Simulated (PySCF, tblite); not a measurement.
# nitrobenzene (C₆H₅NO₂): infrared bands, NMR shifts, spin-spin couplings, electronic excitations and core binding energies in gas and solvents

Aim: compute the infrared bands, NMR shifts, spin-spin couplings, electronic excitations and core binding energies of nitrobenzene (C₆H₅NO₂) (`O=[N+]([O-])c1ccccc1`), and see what a dielectric continuum does where one was used.

Programs: tblite 0.8.0 and PySCF 2.14.0, with density-fitted response routines of our own. Each step states its level of theory. These are calculated values for one molecule, in the gas phase or a continuum, unless marked as measured. Atoms are numbered from 0 throughout.

### 1 The starting structure

14 atoms, charge 0, multiplicity 1; geometry from: force field or distance geometry start.

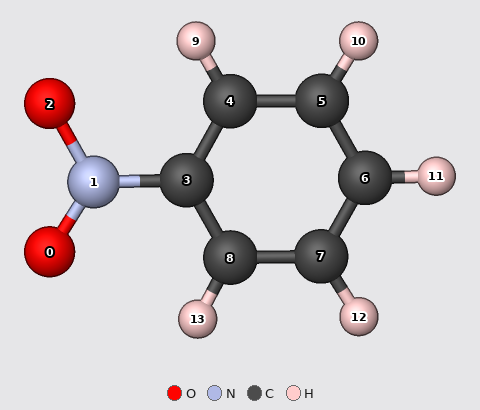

As it starts; oxygen red, nitrogen light blue, carbon dark grey, hydrogen pink, atoms numbered.

### 2 Relaxing the molecule with GFN2-xTB

Job settings and geometry (Å):

```
{"job": {"kind": "relax", "xc": "GFN2-xTB", "basis": "xTB"}, "charge": 0, "multiplicity": 1}
O      2.909500    -1.119200    -0.463700
N      2.270100    -0.055400    -0.173000
O      2.977300     1.119900     0.085600
C      0.854300    -0.019600    -0.072100
C      0.222800     1.170300     0.278700
C     -1.173300     1.189200     0.362800
C     -1.870700     0.029500     0.121800
C     -1.232900    -1.164700    -0.204300
C      0.149200    -1.190600    -0.301100
H      0.772800     2.080000     0.462900
H     -1.707700     2.097700     0.621500
H     -2.954100     0.058500     0.205500
H     -1.837900    -2.074500    -0.382400
H      0.619900    -2.121500    -0.564300
```

Run with:

```console
OMP_NUM_THREADS=1 python probes_run.py task.json out
```

One launch serves the whole session: the jobs run in the order shown.

Log:

```text
step      E/eV     max force
  0    -715.81078    6.600
  1    -716.66761    1.742
  2    -716.68132    2.491
  3    -716.71856    0.452
  4    -716.72696    0.276
  5    -716.73684    0.241
  6    -716.74172    0.190
  7    -716.74459    0.132
  8    -716.74609    0.117
  9    -716.74735    0.114
 10    -716.74815    0.093
 11    -716.74850    0.049
 12    -716.74861    0.023
 13    -716.74867    0.031
 14    -716.74873    0.034
 15    -716.74881    0.031
 16    -716.74889    0.026
 17    -716.74895    0.020
 18    -716.74898    0.013
 19    -716.74899    0.012
 20    -716.74901    0.011
 21    -716.74903    0.010
```

Hardware: 1 thread of Arm Neoverse V1, shared host.

Along the way:

| step | energy from step 0 (eV) | largest force (eV/Å) |
| --- | --- | --- |
| 0 | 0.0000 | 6.6001 |
| 1 | -0.8568 | 1.7424 |
| 2 | -0.8705 | 2.4912 |
| 3 | -0.9078 | 0.4522 |
| 4 | -0.9162 | 0.2757 |
| 5 | -0.9261 | 0.2413 |
| 6 | -0.9309 | 0.1901 |
| 7 | -0.9338 | 0.1325 |
| 8 | -0.9353 | 0.1168 |
| 9 | -0.9366 | 0.1135 |
| 10 | -0.9374 | 0.0933 |
| 11 | -0.9377 | 0.0495 |
| 12 | -0.9378 | 0.0234 |
| 13 | -0.9379 | 0.0307 |
| 14 | -0.9380 | 0.0341 |
| 15 | -0.9380 | 0.0306 |
| 16 | -0.9381 | 0.0257 |
| 17 | -0.9382 | 0.0196 |
| 18 | -0.9382 | 0.0134 |
| 19 | -0.9382 | 0.0122 |
| 20 | -0.9382 | 0.0112 |
| 21 | -0.9382 | 0.0096 |

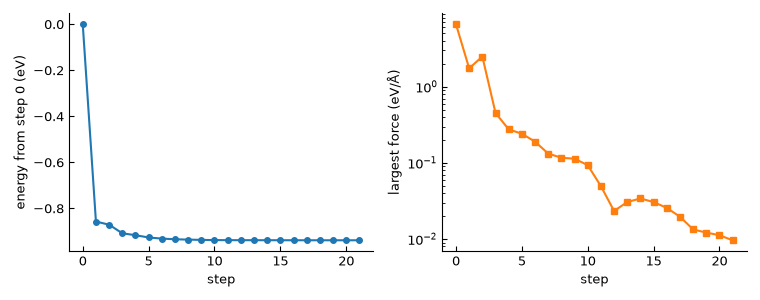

Energy and largest force along the relaxation.

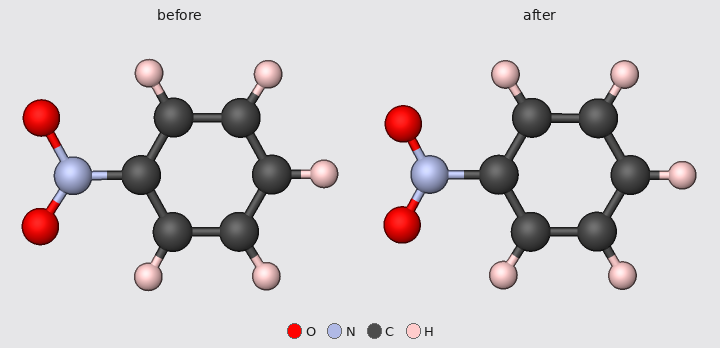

The geometry before (left) and after (right).

Close pairs (by a distance rule), those that changed most:

| bond | before (Å) | after (Å) | change (Å) |
| --- | --- | --- | --- |
| N1–O2 | 1.396 | 1.212 | -0.183 |
| O0–N1 | 1.275 | 1.212 | -0.062 |
| C7–H12 | 1.107 | 1.079 | -0.028 |
| N1–C3 | 1.420 | 1.442 | +0.022 |
| C4–C5 | 1.399 | 1.382 | -0.017 |
| C5–C6 | 1.375 | 1.387 | +0.013 |
| C6–H11 | 1.087 | 1.080 | -0.007 |
| C5–H10 | 1.085 | 1.079 | -0.006 |

The final coordinates are the input of the step that follows.

### 3 Harmonic vibrations with GFN2-xTB

Job settings and geometry (Å):

```
{"job": {"kind": "ir", "xc": "GFN2-xTB", "basis": "xTB"}, "charge": 0, "multiplicity": 1}
O      2.830457    -1.077187    -0.452430
N      2.298188    -0.028151    -0.158636
O      2.889343     1.007888     0.058814
C      0.859340    -0.011261    -0.060314
C      0.214878     1.173863     0.272667
C     -1.164058     1.184910     0.364111
C     -1.884771     0.023551     0.127102
C     -1.232374    -1.155160    -0.203693
C      0.146151    -1.179475    -0.299736
H      0.802277     2.061343     0.451806
H     -1.679210     2.097738     0.620594
H     -2.961896     0.036953     0.200219
H     -1.800150    -2.054466    -0.386385
H      0.681147    -2.081019    -0.556286
```

Log:

```text
mode    cm-1     km/mol
  1      40.6      0.00
  2     155.4      4.15
  3     232.2      3.04
  4     366.6      0.00
  5     386.6      1.03
  6     405.3      1.88
  7     538.9      0.03
  8     583.8      0.08
  9     640.4      0.57
 10     669.5     18.44
 11     700.3     84.92
 12     797.2      0.43
 13     829.2     60.85
 14     875.0      0.00
 15     917.2      0.87
 16     931.7      0.01
 17     936.7      0.01
 18     982.7      1.77
 19    1072.0      2.18
 20    1111.0      2.27
 21    1137.1     64.24
 22    1178.8      0.01
 23    1190.6      0.19
 24    1265.8      0.54
 25    1335.0      3.10
 26    1340.4    477.67
 27    1440.9      0.27
 28    1442.2      0.40
 29    1582.1      7.75
 30    1593.2      4.34
 31    1659.4    360.97
 32    3088.8      2.59
 33    3096.2     13.25
 34    3101.2     12.29
 35    3106.9     10.66
 36    3108.3     11.39
```

The strongest bands and the atoms that carry them (share of the mass-weighted mode):

| cm⁻¹ | km/mol | atoms |
| --- | --- | --- |
| 670 | 18.4 | C3 15 %, O2 14 %, O0 14 %, C6 13 % |
| 700 | 84.9 | N1 35 %, H11 11 % |
| 829 | 60.9 | N1 25 %, O0 22 %, O2 22 % |
| 1137 | 64.2 | C3 39 %, H9 15 %, H13 15 % |
| 1340 | 477.7 | N1 47 %, O2 25 %, O0 25 % |
| 1659 | 361.0 | N1 65 %, O0 17 %, O2 17 % |
| 3096 | 13.2 | H12 36 %, H10 35 %, H13 12 %, H9 10 % |
| 3101 | 12.3 | H11 24 %, H9 22 %, H13 21 %, H10 14 % |

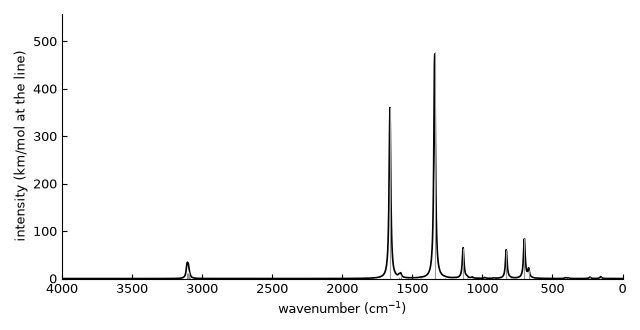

The infrared spectrum from these modes, unscaled. Lines are broadened to a width of 14 cm⁻¹ (Lorentzian).

### 4 Optimising the geometry at PBE0-D3(BJ)/def2-SVP

Job settings and geometry (Å):

```
{"job": {"xc": "PBE0", "basis": "def2-SVP", "d3": "d3bj", "grid": 1, "shake": 0.01, "kind": "geom"}, "charge": 0, "multiplicity": 1}
O      2.850870    -1.102740    -0.448250
N      2.292510    -0.032680    -0.160790
O      2.869140     1.005570     0.050160
C      0.892570    -0.009000    -0.063840
C      0.212070     1.167180     0.262120
C     -1.167970     1.189730     0.361730
C     -1.875190     0.021550     0.127340
C     -1.216920    -1.149710    -0.208750
C      0.144320    -1.174070    -0.280390
H      0.799580     2.058910     0.461830
H     -1.688070     2.094820     0.629420
H     -2.956090     0.037870     0.206920
H     -1.828430    -2.044250    -0.395980
H      0.664460    -2.078250    -0.549280
```

Log:

```text
step   0  E = -435.95353934  max force = 0.054061
step   1  E = -435.95851442  max force = 0.012061
step   2  E = -435.95813651  max force = 0.019937
step   3  E = -435.95928502  max force = 0.005972
step   4  E = -435.95884940  max force = 0.010476
step   5  E = -435.95922496  max force = 0.004043
step   6  E = -435.95933323  max force = 0.001481
step   7  E = -435.95937572  max force = 0.000581
step   8  E = -435.95939688  max force = 0.001107
step   9  E = -435.95943444  max force = 0.000968
step  10  E = -435.95946872  max force = 0.000626
step  11  E = -435.95950144  max force = 0.000616
step  12  E = -435.95952297  max force = 0.000556
step  13  E = -435.95950070  max force = 0.001075
step  14  E = -435.95951858  max force = 0.000764
step  15  E = -435.95952734  max force = 0.000252
optimisation converged
```

Run time: 2.8 min. Hardware: 1 thread of Arm Neoverse V1, shared host; peak memory 0.6 GiB.

Along the way: (the energy doesn't fall at every step)

| step | energy from step 0 (eV) | largest force component (eV/Å) |
| --- | --- | --- |
| 0 | 0.0000 | 2.7799 |
| 1 | -0.1354 | 0.6202 |
| 2 | -0.1251 | 1.0252 |
| 3 | -0.1563 | 0.3071 |
| 4 | -0.1445 | 0.5387 |
| 5 | -0.1547 | 0.2079 |
| 6 | -0.1577 | 0.0762 |
| 7 | -0.1588 | 0.0299 |
| 8 | -0.1594 | 0.0569 |
| 9 | -0.1604 | 0.0498 |
| 10 | -0.1613 | 0.0322 |
| 11 | -0.1622 | 0.0317 |
| 12 | -0.1628 | 0.0286 |
| 13 | -0.1622 | 0.0553 |
| 14 | -0.1627 | 0.0393 |
| 15 | -0.1629 | 0.0130 |

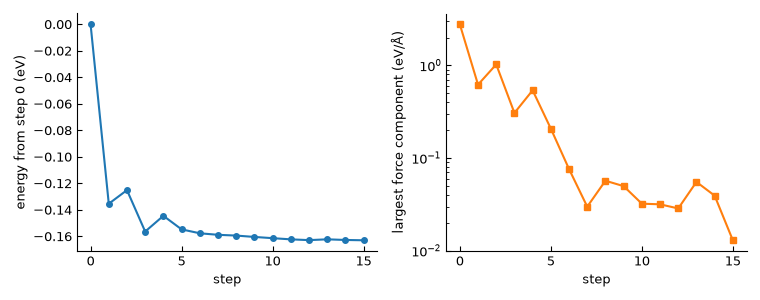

Energy and force, step by step.

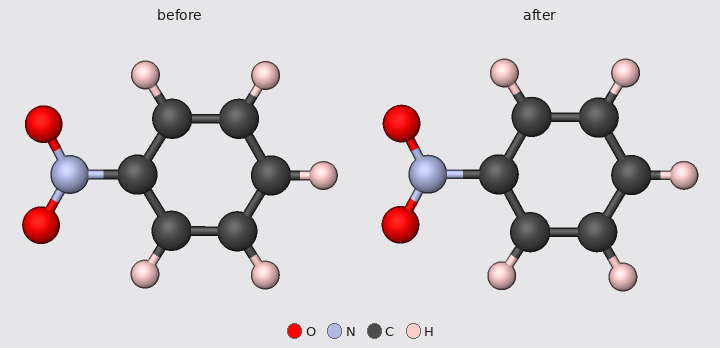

Before and after, at one scale.

Close pairs (by a distance rule), those that changed most:

| bond | before (Å) | after (Å) | change (Å) |
| --- | --- | --- | --- |
| N1–C3 | 1.403 | 1.471 | +0.068 |
| O0–N1 | 1.241 | 1.211 | -0.030 |
| C7–C8 | 1.363 | 1.392 | +0.028 |
| C5–H10 | 1.078 | 1.092 | +0.014 |
| C8–H13 | 1.077 | 1.090 | +0.013 |
| C6–C7 | 1.385 | 1.396 | +0.011 |
| C3–C8 | 1.401 | 1.391 | -0.011 |
| C5–C6 | 1.386 | 1.396 | +0.010 |

The final coordinates are the input of the step that follows.

| at the end point | value |
| --- | --- |
| point group (found at 0.08 Å tolerance) | C2v |
| rotational constants (GHz, main isotopes) | 3.998, 1.294, 0.978 |
| dipole moment (D) | 4.40 |

### 5 NMR shieldings: PBE0/pcSseg-1

Job settings and geometry (Å):

```
{"job": {"kind": "nmr", "xc": "PBE0", "basis": "pcSseg-1"}, "charge": 0, "multiplicity": 1}
O      2.836954    -1.021659    -0.596103
N      2.310423     0.010801    -0.246348
O      2.892092     1.047064    -0.016625
C      0.847798     0.004818    -0.088784
C      0.211586     1.167040     0.335140
C     -1.172647     1.150737     0.479275
C     -1.892773    -0.011466     0.199251
C     -1.233100    -1.165664    -0.225534
C      0.150692    -1.164759    -0.372676
H      0.809206     2.054608     0.543048
H     -1.692879     2.051275     0.812360
H     -2.979288    -0.017726     0.312465
H     -1.799819    -2.073132    -0.444237
H      0.703313    -2.044965    -0.701120
```

Level: GIAO PBE0/pcSseg-1 NMR shielding, non-relativistic, gas phase.

Log:

```text
coarse grid: 12856 points
cycle   1  E = -435.9017721134  dE =  2.015e+00  |g| = 1.159e+00  |ddm| = 3.898e+00
cycle   2  E = -435.3632187916  dE =  5.386e-01  |g| = 2.171e+00  |ddm| = 2.109e+00
cycle   3  E = -436.1405147051  dE = -7.773e-01  |g| = 1.331e-01  |ddm| = 1.428e+00
cycle   4  E = -436.1413387929  dE = -8.241e-04  |g| = 1.161e-01  |ddm| = 2.343e-01
cycle   5  E = -436.1448579507  dE = -3.519e-03  |g| = 2.366e-02  |ddm| = 1.232e-01
cycle   6  E = -436.1449914764  dE = -1.335e-04  |g| = 5.232e-03  |ddm| = 2.386e-02
cycle   7  E = -436.1449961847  dE = -4.708e-06  |g| = 3.033e-03  |ddm| = 5.846e-03
final grid: 127520 points
cycle   8  E = -436.2177839983  dE = -5.320e-06  |g| = 1.547e-02  |ddm| = 4.892e-02
cycle   9  E = -436.2176506486  dE =  1.333e-04  |g| = 3.109e-02  |ddm| = 3.543e-02
cycle  10  E = -436.2178223694  dE = -1.717e-04  |g| = 6.096e-03  |ddm| = 2.455e-02
cycle  11  E = -436.2178296516  dE = -7.282e-06  |g| = 8.211e-04  |ddm| = 4.994e-03
cycle  12  E = -436.2178297683  dE = -1.167e-07  |g| = 2.229e-04  |ddm| = 6.487e-04
cycle  13  E = -436.2178297787  dE = -1.040e-08  |g| = 6.820e-05  |ddm| = 2.712e-04
cycle  14  E = -436.2178297798  dE = -1.143e-09  |g| = 2.661e-05  |ddm| = 8.820e-05
cycle  15  E = -436.2178297800  dE = -1.819e-10  |g| = 4.657e-06  |ddm| = 2.658e-05
converged SCF energy = -436.2178297800

GIAO shielding tensors (ppm)
atom      isotropic    diamagn.    paramagn.     s11        s22        s33       span
  0 O     -282.126     397.775    -679.901   -630.487   -426.412    210.521    841.008
  1 N     -127.659     310.966    -438.624   -271.911   -164.414     53.348    325.259
  2 O     -282.450     397.743    -680.193   -631.763   -426.462    210.874    842.637
  3 C       31.966     255.728    -223.762    -49.707     36.324    109.281    158.989
  4 C       54.449     252.688    -198.239    -39.939     23.685    179.600    219.539
  5 C       50.216     254.342    -204.126    -56.879     32.016    175.510    232.389
  6 C       43.944     253.794    -209.851    -70.432     26.069    176.193    246.625
  7 C       50.197     254.346    -204.149    -56.931     32.012    175.509    232.440
  8 C       54.268     252.733    -198.465    -40.337     23.610    179.531    219.868
  9 H       22.711      29.912      -7.201     18.729     23.275     26.129      7.400
 10 H       23.621      29.689      -6.068     20.143     24.209     26.510      6.366
 11 H       23.479      29.422      -5.943     20.396     23.495     26.546      6.150
 12 H       23.620      29.697      -6.077     20.145     24.202     26.511      6.367
 13 H       22.687      29.940      -7.254     18.688     23.238     26.134      7.447
```

Wall time 21 s (1 thread of Arm Neoverse V1, shared host); peak memory 1.2 GiB.

The references, computed at this level on geometries of the same kind, shield at (ppm): ¹H TMS 31.27, ¹³C TMS 184.4, ¹⁵N NH3 265.7, ¹⁷O H2O 334.6. Their shielding less the atom's gives the shift. The references are single molecules in the gas phase, so shifts against H2O, NH3, PH3, H3PO4 or CFCl3 are not on the usual liquid scales and can be off by tens of ppm. Atoms listed in one row are averaged.

| atoms | environment | σ (ppm) | δ (ppm) | δ scaled to CDCl3 |
| --- | --- | --- | --- | --- |
| C3 | aromatic carbon bearing nitrogen | 32.0 | 152.4 | 147.5 |
| C6 | aromatic CH | 43.9 | 140.5 | 135.9 |
| C5, C7 | aromatic CH | 50.2 | 134.2 | 129.8 |
| C4, C8 | aromatic CH | 54.4 | 130.0 | 125.8 |
| H9, H13 | hydrogen on an aromatic CH | 22.70 | 8.57 | 8.34 |
| H11 | hydrogen on an aromatic CH | 23.48 | 7.79 | 7.60 |
| H10, H12 | hydrogen on an aromatic CH | 23.62 | 7.65 | 7.46 |
| O0, O2 | oxygen bonded to N | -282.3 | 616.8 | – |
| N1 | nitro nitrogen | -127.7 | 393.3 | – |

The scaled column applies a straight-line fit of computed shieldings to shifts measured in CDCl3 (root-mean-square error 0.21 ppm for H, 2.0 ppm for C).

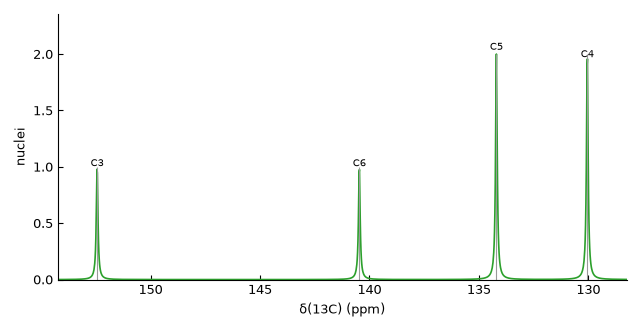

¹³C lines at the computed shifts, without couplings. Lines are broadened to a width of 0.09 ppm (Lorentzian).

The run also stored atomic charges by several schemes (e):

| atoms | Mulliken | IAO | Hirshfeld | ESP fit |
| --- | --- | --- | --- | --- |
| O0, O2 | -0.31 | -0.38 | -0.18 | -0.41 |
| N1 | 0.25 | 0.57 | 0.24 | 0.68 |
| C3 | 0.04 | 0.02 | 0.02 | 0.12 |
| C4, C8 | -0.02 | -0.14 | -0.04 | -0.24 |
| C5, C7 | -0.08 | -0.14 | -0.04 | -0.07 |
| C6 | -0.06 | -0.13 | -0.03 | -0.18 |

Hirshfeld charges:

O0 -0.18; N1 0.24; O2 -0.18; C3 0.02; C4 -0.04; C5 -0.04; C6 -0.03; C7 -0.04; C8 -0.04; H9 0.06; H10 0.06; H11 0.06; H12 0.06; H13 0.06

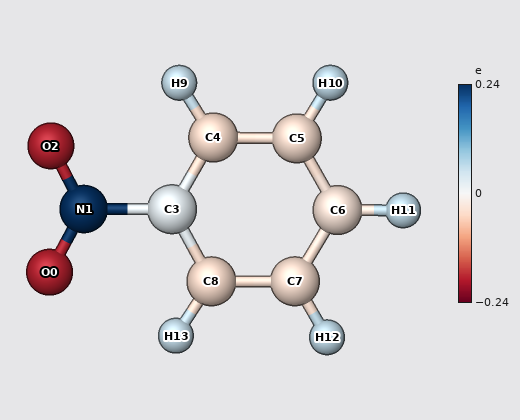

Hirshfeld charges, as colours on the atoms.

Mayer bond orders: O0–N1 1.58, N1–O2 1.58, N1–C3 0.76, C3–C4 1.40, C4–C5 1.43, C5–C6 1.43, C6–C7 1.43, C7–C8 1.43, C8–C3 1.40.

Ring of atoms C3, C4, C5, C6, C7, C8: NICS(0) -9.5, NICS(1) -11.5, NICS(1)zz -28.2 ppm (means of both faces).

[end of part 1 of 4]
